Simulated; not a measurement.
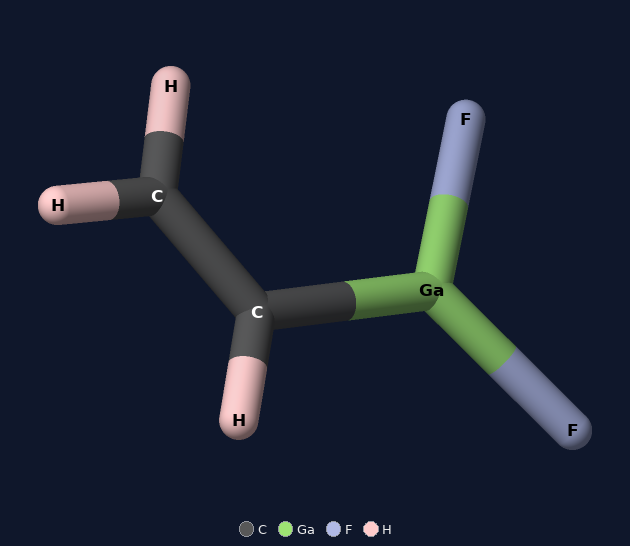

Starting geometry of the run.

Input file:

```yaml
crystal:
  periodic: [false, false, false]
  atoms:
    - {symbol: C, position_ang: [0.334430, -0.351908, 1.342780]}
    - {symbol: C, position_ang: [-0.131166, -0.697663, 0.145466]}
    - {symbol: Ga, position_ang: [-0.246357, 0.601600, -1.263515]}
    - {symbol: F, position_ang: [-0.824440, 0.319393, -2.884278]}
    - {symbol: F, position_ang: [0.245131, 2.261308, -1.025558]}
    - {symbol: H, position_ang: [0.661464, 0.658602, 1.568443]}
    - {symbol: H, position_ang: [0.408770, -1.071288, 2.154626]}
    - {symbol: H, position_ang: [-0.447842, -1.720045, -0.037975]}
basis:
  gaussian: {orbitals: "6-31G*"}
hamiltonian: {xc: {name: r2SCAN}}
md: {timestep: 0.5 fs, n_steps: 30, ensemble: nvt_langevin, temperature: 700, initial_velocities: maxwell_boltzmann, friction: 0.01, seed: 422}
```

It was started with:

```sh
dft run in.yaml --threads 4 --pin off --events-out ev --progress --plain --max-ram 10444MiB
```

What the program printed (its end):

```
mean field -59924.43117176 eV, -2202.1822273240 hartree, gradient 1.9e-5 eV, S^2 0.000000; 1 other end points of the search recorded, 0 dependent functions left out
the calculation of the forces begins
reference -59924.43118917 eV, -2202.1822279637 hartree; 32, 32 occupied and 69, 69 virtual orbitals, 1106 factors
md step    30: t =    15.00 fs  T =   508.0 K  F+E_penalty+E_count = -59924.43117176 eV  E_kin = 0.525267 eV  (29 SCF iters)
Total energy: -59924.43118917 eV, -2202.1822279637 hartree
Atom 0 at     0.517066    -0.282243     1.231885 Å, force     1.023193    -0.903500     0.464930 eV/Å
Atom 1 at    -0.089392    -0.738980     0.113620 Å, force    -0.657116    -0.301211     0.547407 eV/Å
Atom 2 at    -0.278716     0.586850    -1.244511 Å, force     0.428107    -0.227978     0.314491 eV/Å
Atom 3 at    -0.909602     0.328957    -2.813333 Å, force    -0.459329    -0.094461    -0.910076 eV/Å
Atom 4 at     0.305578     2.207284    -1.044852 Å, force     0.099605     0.296448     0.119739 eV/Å
Atom 5 at     1.139958     0.634390     1.203621 Å, force    -0.715318    -0.212115     0.112118 eV/Å
Atom 6 at     0.657400    -0.886594     2.176854 Å, force    -0.357656     0.507996    -0.988144 eV/Å
Atom 7 at    -0.648064    -1.713295     0.038722 Å, force     0.638514     0.934819     0.339536 eV/Å
Dipole moment:     0.053199    -0.431174     0.564939 e Å
```

The run converged.

Run time: a run of the calculation behind this (8 atoms in its input) took 27 s (wall time) on 4 threads of Intel Xeon 6975P-C. The host was shared with other jobs. The program was a development build.
